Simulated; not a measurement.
# TePtS monolayer, Janus: phonon inputs changed

Wanted: the effect of changed and faulty phonon settings on TePtS monolayer, Janus.

Method: DFT PBE, scalar-relativistic, plane waves, PAW.

## 1. Starting point

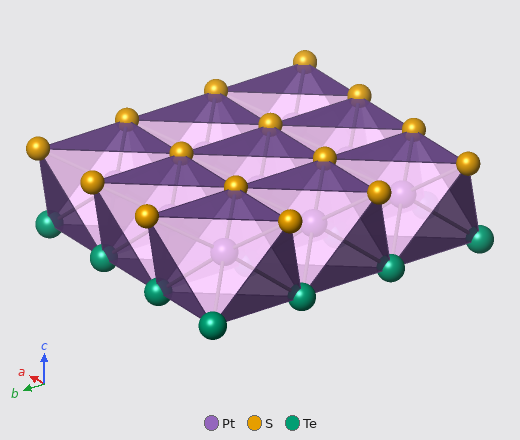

The cell as given, from a free direction (platinum purple, sulfur orange, tellurium teal). 2×2×1 cells are drawn. Some periodic images of atoms are drawn too.

The cell holds 3 atoms: 1 Pt, 1 S and 1 Te. Its edges and angles: a = 3.811 Å, b = 3.811 Å, c = 30.000 Å, α = 90.0°, β = 90.0°, γ = 120.0°. Vacuum lies along c.

## 2. Modes at Γ

The cell comes from relaxations at this level that are not shown. The zone centre comes first: it holds the modes that light can see, as far as symmetry allows. The response to a homogeneous field gives the Born charges and the dielectric tensor, and its change with displacement the Raman tensors.

The input, input.yaml:

```yaml
crystal:
  lattice:
    - [3.8107060165, 0.0, 0.0]
    - [-1.9053530082, 3.3001682167, 0.0]
    - [0.0, 0.0, 30.0]
  atoms:
    - { symbol: Pt, position: [0.0, 0.0, 0.3349775758] }
    - { symbol: S, position: [0.3333333333, 0.6666666667, 0.37455889] }
    - { symbol: Te, position: [0.6666666667, 0.3333333333, 0.2871302009] }
  periodic: [true, true, false]
kpoints:
  mp_grid: { grid: [9, 9, 1] }
hamiltonian:
  xc: pbe
scf:
  occupations: { method: fixed }
output:
  eigenvalues: true
phonons:
  method: dfpt
  dielectric: true
  raman: true
```

Command:

```console
$ dft run input.yaml --threads 8 --pin off --max-ram 14336MiB --backend cpu --events-out ev --progress --plain --runs-dir out
```

Numbers of over 12 decimals in the logs are rounded to 6 here.

Output:

```text
Warning: phonons.dielectric: true without phonons.rigid_motions: the static dielectric tensor ε⁰ will be withheld (ε∞, Z* and the rows of modes are given); for a crystal or a slab, whose only rigid motions are the translations, set phonons.rigid_motions: translations
Engine: dft, x86_64-unknown-linux-gnu
Pseudopotentials: kind: paw
Pseudopotential: Pt, paw, valence charge 18, recommended cutoff 420 eV (normal), Pt.paw
Pseudopotential: S, paw, valence charge 6, recommended cutoff 420 eV (normal), S.paw
Pseudopotential: Te, paw, valence charge 16, recommended cutoff 420 eV (normal), Te.paw
Functional definition: PBE
  parameter kappa = 0.804
  parameter beta = 0.066725
  exchange = pbe_x(kappa = kappa, mu = beta*pi^2/3)
  correlation = pbe_c(beta = beta)
Crystal: 3 atoms, lattice volume = 377.279 Å³
Basis set: ecut = 420 eV, 7361 PW (Γ), exchange–correlation on 54×54×432 points (8 copies of the dense FFT grid, shifted against one another)
Bands: 24, of which v1, the nominal top of the filled ones, is band 20 counted from 1 (19 counted from 0)
Symmetry: 6 space group operations
k-points: 25 of 81 (irreducible under 2 space group operations, time reversal used)
Non-local potential: Pt, projectors of the file, l = 0: 3, l = 1: 2, l = 2: 2, l = 3: 1
Non-local potential: S, projectors of the file, l = 0: 2, l = 1: 2, l = 2: 2
Non-local potential: Te, projectors of the file, l = 0: 2, l = 1: 2, l = 2: 2, l = 3: 2
PAW form: soft (Blöchl's): semilocal exchange-correlation on the pseudo side does not see the compensation charge
PAW one-centre angular grid: Pt, 590 points (default); XC on 64 Gauss nodes
PAW one-centre angular grid: S, 110 points (default); XC on 64 Gauss nodes
PAW one-centre angular grid: Te, 590 points (default); XC on 64 Gauss nodes
Initial density: superposition of atomic densities (neutral atoms: chi_scale 0, normalization atom), corrected by the library's trained network
Initial wavefunctions: pseudopotential atomic-orbital guess
Functional: x = pbe(κ = 0.804, μ = 0.219515), c = pbe(β = 0.066725)
SCF iter   1: F=—  HF=-20405.861248 eV  |F-HF|=—  |Δ(HF+E_count)|=         —  Δρ=1.49e-3  dr2=9.51e-3  ethr=1.77e-3  ⟨swp⟩=8.4  Hψ=3463  notcnv=0  defer=50
preconditioner: auto → none  [insulator: Δε(μ)=0.898 eV  Ē_g=8.195 eV  n_scr=16 (ndim 8)  ℏωp=9.0 eV  f_vac=0.783  ε∞_Penn≈2.2]
SCF iter   2: F=—  HF=-20405.867611 eV  |F-HF|=—  |Δ(HF+E_count)|=   6.36e-3  Δρ=1.46e-3  dr2=8.41e-2  ethr=2.38e-5  ⟨swp⟩=5.7  Hψ=1901  notcnv=0  defer=50
SCF iter   3: F=—  HF=-20405.864580 eV  |F-HF|=—  |Δ(HF+E_count)|=   3.03e-3  Δρ=1.11e-3  dr2=4.86e-2  ethr=2.38e-5  ⟨swp⟩=5.2  Hψ=1403  notcnv=0  defer=50
SCF iter   4: F=—  HF=-20405.861782 eV  |F-HF|=—  |Δ(HF+E_count)|=   2.80e-3  Δρ=6.58e-4  dr2=1.16e-2  ethr=2.38e-5  ⟨swp⟩=3.1  Hψ=763  notcnv=0  defer=50
SCF iter   5: F=—  HF=-20405.861021 eV  |F-HF|=—  |Δ(HF+E_count)|=   7.61e-4  Δρ=2.16e-4  dr2=5.69e-4  ethr=2.38e-5  ⟨swp⟩=2.9  Hψ=804  notcnv=0  defer=50
SCF iter   6: F=—  HF=-20405.861101 eV  |F-HF|=—  |Δ(HF+E_count)|=   7.99e-5  Δρ=7.05e-5  dr2=3.00e-5  ethr=1.42e-6  ⟨swp⟩=3.3  Hψ=1119  notcnv=0  defer=50
SCF iter   7: F=—  HF=-20405.861108 eV  |F-HF|=—  |Δ(HF+E_count)|=   6.89e-6  Δρ=2.71e-5  dr2=2.35e-6  ethr=7.51e-8  ⟨swp⟩=3.2  Hψ=1166  notcnv=0  defer=50
SCF iter   8: F=—  HF=-20405.861220 eV  |F-HF|=—  |Δ(HF+E_count)|=   1.12e-4  Δρ=1.00e-5  dr2=1.27e-6  ethr=5.89e-9  ⟨swp⟩=3.0  Hψ=1254  notcnv=0  defer=50
SCF iter   9: F=—  HF=-20405.861220 eV  |F-HF|=—  |Δ(HF+E_count)|=   6.51e-8  Δρ=5.19e-6  dr2=3.88e-7  ethr=3.17e-9  ⟨swp⟩=1.5  Hψ=714  notcnv=0  defer=50
SCF iter  10: F=—  HF=-20405.861220 eV  |F-HF|=—  |Δ(HF+E_count)|=   2.85e-8  Δρ=1.19e-6  dr2=1.81e-8  ethr=9.69e-10  ⟨swp⟩=3.3  Hψ=1157  notcnv=0  defer=50
[...]
SCF iter  13: F=—  HF=-20405.861220 eV  |F-HF|=—  |Δ(HF+E_count)|=  1.02e-10  Δρ=1.01e-7  dr2=2.97e-10  ethr=1.00e-12  ⟨swp⟩=2.0  Hψ=730  notcnv=0
SCF iter  14: F=-20405.861220 eV  HF=-20405.861220 eV  |F-HF|=2.55e-11  |Δ(HF+E_count)|=  4.00e-11  Δρ=4.10e-8  dr2=2.39e-11  ethr=1.00e-12  ⟨swp⟩=7.2  Hψ=3478  notcnv=0
SCF 1 converged in 14 iterations: F = -20405.861220 eV  dr2 = 2.39e-11
  greatest PAW one-centre occupation: 1.000 electrons in one spin orbital (limit 2), on the Pt atom at site 0 (counted from 0), in its partial waves of l = 0
NSCF: frozen V_eff on 2 k-points
DFPT response loops at Γ: preconditioner auto → none (the input reference at scf.mixing.eps_inf says where Resta's filter doesn't serve); β = 0.50; Broyden in place of MSR1
── the response to a field inside a basis, on 16×16×2 k-points: an SCF that follows is theirs, and a resumed run solves both again ──
Bands: 21, of which v1, the nominal top of the filled ones, is band 20 counted from 1 (19 counted from 0)
k-points: 136
Initial density: handed on by an earlier stage of this run
Initial wavefunctions: pseudopotential atomic-orbital guess (no wavefunctions were taken with the density)
Eigensolver: Dense (136 Hₖ)
SCF iter   1: F=—  HF=-20405.850979 eV  |F-HF|=—  |Δ(HF+E_count)|=         —  Δρ=9.72e-5  dr2=8.40e-6  ethr=1.00e-1
preconditioner: auto → none  [insulator: Δε(μ)=0.902 eV  Ē_g=6.104 eV  n_scr=16 (ndim 8)  ℏωp=9.0 eV  f_vac=0.783  ε∞_Penn≈3.2]
SCF iter   2: F=—  HF=-20405.850983 eV  |F-HF|=—  |Δ(HF+E_count)|=   3.34e-6  Δρ=4.73e-5  dr2=1.27e-5  ethr=2.10e-8
SCF iter   3: F=—  HF=-20405.850998 eV  |F-HF|=—  |Δ(HF+E_count)|=   1.50e-5  Δρ=6.93e-5  dr2=1.92e-4  ethr=2.10e-8  recentre
SCF iter   4: F=—  HF=-20405.850983 eV  |F-HF|=—  |Δ(HF+E_count)|=   1.47e-5  Δρ=1.15e-5  dr2=8.06e-7  ethr=2.10e-8
SCF iter   5: F=—  HF=-20405.850983 eV  |F-HF|=—  |Δ(HF+E_count)|=   5.20e-8  Δρ=4.91e-6  dr2=4.38e-8  ethr=2.01e-9
SCF iter   6: F=—  HF=-20405.850983 eV  |F-HF|=—  |Δ(HF+E_count)|=   1.39e-8  Δρ=1.42e-6  dr2=3.07e-9  ethr=1.10e-10
SCF iter   7: F=—  HF=-20405.850983 eV  |F-HF|=—  |Δ(HF+E_count)|=   1.62e-9  Δρ=3.68e-7  dr2=2.52e-10  ethr=7.68e-12
SCF iter   8: F=-20405.850983 eV  HF=-20405.850983 eV  |F-HF|=2.18e-11  |Δ(HF+E_count)|=  8.73e-11  Δρ=5.49e-8  dr2=7.71e-12  ethr=1.00e-12
SCF 1 converged in 8 iterations: F = -20405.850983 eV  dr2 = 7.71e-12
DFPT response loops at Γ: mixed as the last ones told, above
DFPT response loops at Γ: mixed as the last ones told, above
SCF converged after 14 iterations
Free energy (F): -20405.861220 eV
Harris-Foulkes:  -20405.861220 eV  (|F-HF|=2.55e-11)
Internal energy: -20405.861220 eV  (E = F + TS)
E sigma→0 (E₀):  -20405.861220 eV
Fermi energy:    -5.518792 eV
--- Per-component energies (eV) ---
  E_band       = -1205.057783
  E_kinetic    = 923.039220
  E_local      = -75719.731418  (includes V_loc(G=0)·N_el)
  E_nonlocal   = -82.974553
  E_hartree    = 37420.797746
  E_xc         = -482.395780
  E_vxc        = -493.327747  (∫ρ·V_xc dr)
  E_paw        = -14716.594809  (= ΣΔE_a)
  E_vpaw       = -673.659048  (= ΣTr[D̂ρ^β])
  E_aug_tail   = 0.000020  (compensation charges beyond the density's cutoff)
  E_ewald      = 32251.998354
  E_smearing   = -0.000000  (= −TS)
  E_closure    = -0.000000  (closes the sum)
  Σ components = -20405.861220   (vs F -20405.861220, Δ=0.00e0)
--- Band table (eV; the first three rows and the last of 25) ---
  k-point 0: bands = [... 16 lower, -7.1894, -5.9737, -5.6220, -5.6220, -2.7039 (-2.7039°), -2.7039 (-2.7039°), -1.6311, -0.5995]
  k-point 1: bands = [... 16 lower, -7.3809, -6.1198, -5.6637, -5.5888, -3.5013, -2.9077, -1.3327, -0.2949]
  k-point 2: bands = [... 16 lower, -7.8199, -6.3505, -5.9532, -5.6189, -4.3951, -3.1523, -0.7161, -0.3171]
  k-point 24: bands = [... 16 lower, -7.9999, -7.2676, -7.0643, -5.9006, -4.3769, -3.5914, -0.2581, 0.5465]
  ° read free of the cell's end (the report's vacuum.weakly_bound_levels)
--- Phonons (Γ-DFPT): 6 representative perturbations + reference, on 25 of 81 k-points (Σ response iterations 30) ---
  k mesh reduced under 2 symmetry operations, with k and −k counted as one. Each operation leaves every solved perturbation unchanged. A smaller set is not considered because the run solves the response to a homogeneous field
  ASR residual: 1.576e-4 → 0.000e0 eV/Å²; symmetrization residual: 1.531e-5 eV/Å²
  ASR residual per site (eV/Å²): 1.58e-4 5.37e-5 1.74e-5
  Γ frequencies (cm⁻¹): 0.00 0.00 0.00 167.30 167.30 177.90 240.86 240.86 285.31
  ε∞ (high-frequency dielectric tensor):
        4.801509     0.000000     0.000000
       -0.000000     4.801509    -0.000000
        0.000000    -0.000000     1.165780
  α∞ (the layer's polarisability for a field applied outside it; Å, Gaussian; ε∞ is over the cell's 30.000 Å):
        9.075435     0.000000     0.000000
       -0.000000     9.075435    -0.000000
        0.000000    -0.000000     0.395771
  ε⁰ (static dielectric tensor): not given — the deck does not say what the cell's rigid motions are, and on a molecule in a box or a wire the rigid rotations would enter the sum over the modes at Γ. For a crystal or a slab, whose only rigid motions are the translations, set phonons.rigid_motions: translations.
  Born effective charges Z* (e; rows j = field, columns β = displacement):
    site 0:
         2.27841   -0.00000    0.00000
         0.00000    2.27841   -0.00000
         0.00000   -0.00000   -0.02575
    site 1:
        -2.18887    0.00000   -0.00000
        -0.00000   -2.18887    0.00000
        -0.00000    0.00000   -0.00413
    site 2:
        -0.08954   -0.00000    0.00000
         0.00000   -0.08954    0.00000
         0.00000   -0.00000    0.02987
  Z* charge neutrality: 9.305e-4 e pre-enforcement
  solved inside a basis spanned on kpoints, on 16×16×2 k-points transformed towards the longest dipole: ε∞ is read to err by 1.8e-2, Z* by 2.0e-2 e (field_mesh: kpoints solves on kpoints); Z* is corrected for what the basis lacks
  Raman tensors (in the event stream and the table raman_tensors.tsv): an entry may err by 5.4e0 Å², one of the second-order susceptibility by 3.0e0 pm/V (basis, points and sum rule); their sum over the sites missed zero by 2.272e-3 Å² ahead of its enforcement
  optical modes at Γ without the LO–TO term, one row a degenerate level:
      ω (cm⁻¹)  modes    IR ((D/Å)²/amu)  static Raman (Å⁴/amu)  depolarisation
        167.30      2             0.0368              2270.7998           0.750
        177.90      1             0.0003              2056.4699           0.121
        240.86      2             8.0895               791.1494           0.750
        285.31      1             0.0000              5802.4790           0.128
```

It took 5.2 min on 8 threads of Intel Xeon Platinum 8488C (Sapphire Rapids), shared host; peak memory 3.7 GiB; 34 min of CPU time.

This step gave:

| Item | Value |
| --- | --- |
| gap on the k-mesh | 0.8928 eV |
| sum-rule residual before enforcement | 1.58e-4 eV/Å² |
| miss of the charge sum rule | 9.30e-4 e |
| estimated error of the dielectric tensor | 0.01840 |
| estimated error of the Born charges | 0.01965 e |
| point group | 3m |
| area per atom | 4.192 Å² |
| highest optical mode at the zone centre (no LO-TO term) | 285.3 cm⁻¹ |
| lowest optical zone-centre mode | 167.3 cm⁻¹ |
| largest Born charge (third of the trace) | 1.510 e |

Without the LO-TO term. Patterns of degenerate modes are one choice out of their space. The modes at Γ (shares of kinetic energy by element, %):

```csv
mode,frequency (cm⁻¹),symmetry,Pt %,S %,Te %
1,0.0,acoustic,55,9,36
2,0.0,acoustic,55,9,36
3,0.0,acoustic,55,9,36
4,167.3,E,27,10,64
5,167.3,E,27,10,64
6,177.9,A1,32,4,64
7,240.9,E,18,81,1
8,240.9,E,18,81,1
9,285.3,A1,13,87,0
```

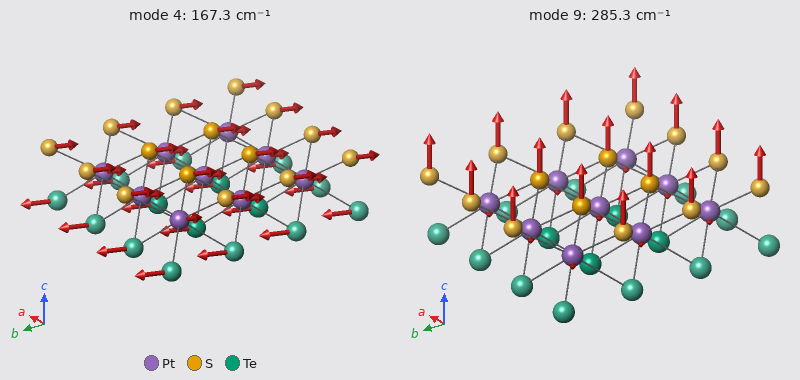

Displacement patterns of modes 4 and 9 at Γ; arrows are exaggerated. 2×2×1 cells are drawn. Some periodic images of atoms are drawn too.

Before it was imposed, the acoustic sum rule was missed by 1.6e-4 eV/Å² and the charge sum rule by 9.3e-4 e. Small misses are needed for a sound result but don't prove that mesh and cutoff are converged. The lowest optical mode is real, 167 cm⁻¹.

## 3. Phonons on a q mesh

Stability and thermal properties need the whole zone. Linear response on a 3×3×1 q mesh gives force constants as far as a supercell of that size would, and the tensors from the zone-centre run are typed in so that the long-range dipole term is interpolated apart.

input.yaml, the sections that differ from step 2:

```yaml
phonons:
  method: dfpt
  qmesh: [3, 3, 1]
  temperatures: { t_max: 1000, t_step: 50 }
  qpath:
    path:
      - [0.0, 0.0, 0.0]
      - [0.5, 0.0, 0.0]
      - [0.33333333, 0.33333333, 0.0]
      - [0.0, 0.0, 0.0]
    npoints: 10
  isolated: true
  non_analytic_term:
    high_frequency_dielectric_tensor: [[4.8015, 0.0, 0.0], [0.0, 4.8015, 0.0], [0.0, 0.0, 1.1658]]
    born_effective_charges:
      - { species: Pt, tensor: [[2.2784, 0.0, 0.0], [0.0, 2.2784, 0.0], [0.0, 0.0, -0.0257]] }
      - { species: S, tensor: [[-2.1889, 0.0, 0.0], [0.0, -2.1889, 0.0], [0.0, 0.0, -0.0041]] }
      - { species: Te, tensor: [[-0.0895, 0.0, 0.0], [0.0, -0.0895, 0.0], [0.0, 0.0, 0.0299]] }
    source: "zone-centre run at this cell"
# crystal, kpoints, hamiltonian, scf, output: as in step 2
```

Output:

```text
Warning: phonons: the dynamical matrix that this run interpolates holds no multipole term above the dipole-dipole one, and a site of this crystal is no centre of inversion, so its interpolated transverse optical and acoustic branches and sound speeds can stay off near Gamma, and the density of states and the thermodynamics with them. What a run solves at a wave vector of phonons.qpoints, Gamma apart, where the deck admits one, is free of this, and under fd what a larger phonons.supercell samples
[...]
Crystal: 3 atoms, lattice volume = 377.279 Å³
Basis set: ecut = 420 eV, 7361 PW (Γ), exchange–correlation on 54×54×432 points (8 copies of the dense FFT grid, shifted against one another)
Bands: 24, of which v1, the nominal top of the filled ones, is band 20 counted from 1 (19 counted from 0)
Symmetry: 6 space group operations
k-points: 12 of 81 (time reversal used)
[...]
SCF iter   1: F=—  HF=-20405.860949 eV  |F-HF|=—  |Δ(HF+E_count)|=         —  Δρ=1.49e-3  dr2=9.54e-3  ethr=1.77e-3  ⟨swp⟩=8.3  Hψ=1684  notcnv=0  defer=24
[...]
SCF iter  15: F=-20405.861220 eV  HF=-20405.861220 eV  |F-HF|=8.73e-11  |Δ(HF+E_count)|=  1.46e-11  Δρ=1.46e-8  dr2=1.09e-12  ethr=1.00e-12  ⟨swp⟩=23.5  Hψ=2758  notcnv=0
SCF 1 converged in 15 iterations: F = -20405.861220 eV  dr2 = 1.09e-12
[...]
NSCF: frozen V_eff on 12 k-points
[...]
DFPT response loops at q = (0, 0, 0) (fractional): preconditioner auto → none (the input reference at scf.mixing.eps_inf says where Resta's filter doesn't serve); β = 0.50; Broyden in place of MSR1
[...]
SCF converged after 15 iterations
Free energy (F): -20405.861220 eV
[...]
Internal energy: -20405.861220 eV  (E = F + TS)
E sigma→0 (E₀):  -20405.861220 eV
Fermi energy:    -5.518792 eV
[...]
--- Band table (eV; the first three rows and the last of 12) ---
  k-point 0: bands = [... 16 lower, -7.1894, -5.9737, -5.6220, -5.6220, -2.7039 (-2.7039°), -2.7039 (-2.7039°), -1.6311, -0.5995]
  k-point 1: bands = [... 16 lower, -7.3809, -6.1198, -5.6637, -5.5888, -3.5013, -2.9077, -1.3327, -0.2950]
  k-point 2: bands = [... 16 lower, -7.8199, -6.3505, -5.9532, -5.6189, -4.3951, -3.1523, -0.7161, -0.3171]
  k-point 11: bands = [... 16 lower, -8.5379, -7.5718, -6.9627, -6.5427, -4.6260, -3.4408, -0.3893, 1.4249]
  ° read free of the cell's end (the report's vacuum.weakly_bound_levels)
--- Phonons (Γ-DFPT): 6 representative perturbations + reference (Σ response iterations 31) ---
  ASR residual: 1.869e-5 → 0.000e0 eV/Å²; symmetrization residual: 1.728e-5 eV/Å²
  ASR residual per site (eV/Å²): 1.87e-5 8.72e-6 1.72e-5
  Γ frequencies (cm⁻¹): 0.00 0.00 0.00 167.30 167.30 177.90 240.86 240.86 285.31
--- Phonons (arbitrary-q DFPT): 3 irreducible q on the 3×3×1 mesh ---
  q = [0.0000, 0.0000, 0.0000] (star 1, of the zone-centre solve; hermiticity 2.34e-6, symmetrization 1.01e-10): 0.00 0.00 0.00 167.30 167.30 177.90 240.86 240.86 285.31
  q = [0.0000, 0.3333, 0.0000] (star 6, 9 solved perturbations on 45 of 81 k-point pairs; hermiticity 1.81e-6, symmetrization 4.56e-10): 51.88 71.18 104.52 170.65 172.92 186.82 232.98 255.48 275.07
  q = [0.3333, 0.3333, 0.0000] (star 2, 6 solved perturbations in 192 linear systems a pass and spin channel, the states on 45 of 81 k-point pairs; hermiticity 1.88e-6, symmetrization 1.27e-7): 72.53 109.74 115.89 166.78 181.78 184.68 244.74 249.21 262.72
  sum rule: each row above includes the acoustic sum rule's correction from the zone centre's row sums; it moved no ω² by more than (0.27 cm⁻¹)²
  mesh force constants: q→R imaginary residual 1.47e-16; ASR residual 1.869e-5 → 0.000e0 eV/Å²; symmetrization residual 1.421e-14 eV/Å²
  interpolated dispersion: 31 rows × 9 modes
  density of states and harmonic sums: on the 21×21×1 q-mesh, interpolated from the force constants of a 3×3×1 supercell (with the dipole–dipole term of supplied tensors)
  largest difference from the sums on the solved wave vectors: F 7.79e-2 eV, S 9.79e-5 and C_V 1.99e-5 eV/K
  zero-point energy: 0.093815 eV/cell   skipped modes (ω ≤ 0): 9, of them read as no rigid motion or as one in doubt: 6 (9.524e-2 modes/cell left out, lowest -9.99 cm⁻¹)   left out of the sums: 1.13e-2 of the cell's modes: C_V's classical limit lies that fraction below 3 k_B per atom; for a crystal, a wire or a layer, F and S can be off by more, and a phonons.interpolated_qmesh denser along its periods is the remedy for the sampling
```

It took 67 s on 8 threads; peak memory 2 GiB.

Numbers from this step:

| Quantity | Value |
| --- | --- |
| sum-rule residual before enforcement | 1.87e-5 eV/Å² |
| lowest frequency on the path | -10.04 cm⁻¹ |
| highest frequency on the path or at a solved wavevector | 285.3 cm⁻¹ |
| lowest mode on the q mesh (acoustic modes at Γ apart) | 51.88 cm⁻¹ |

Frequencies (cm⁻¹) solved at each irreducible wavevector; negative means imaginary. Frequencies by wavevector, by row:

```csv
q in reciprocal lattice units,star,mode 1,mode 2,mode 3,mode 4,mode 5,mode 6,mode 7,mode 8,mode 9
0 0 0,1,0,0,0,167.3,167.3,177.9,240.9,240.9,285.3
0 0.3333 0,6,51.9,71.2,104.5,170.7,172.9,186.8,233,255.5,275.1
0.3333 0.3333 0,2,72.5,109.7,115.9,166.8,181.8,184.7,244.7,249.2,262.7
```

Symmetry leaves 3 wavevectors to solve. The lowest mode among them, the acoustic zeros apart, lies at q = (0, 0.333, 0) and is real, 51.9 cm⁻¹. Between them the interpolated path dips to 10i cm⁻¹.

(Part 1 of 2 ends here.)

[Logs are printed without paths, hosts, clocks, repeated set-up lines and the standing remarks that a program may print on its own settings, such as how far it seeks lower states.]

[Hosts, paths, dates, database ids (printed as entryN), source tags and the programs' standing remarks are cut or masked in the printed files.]
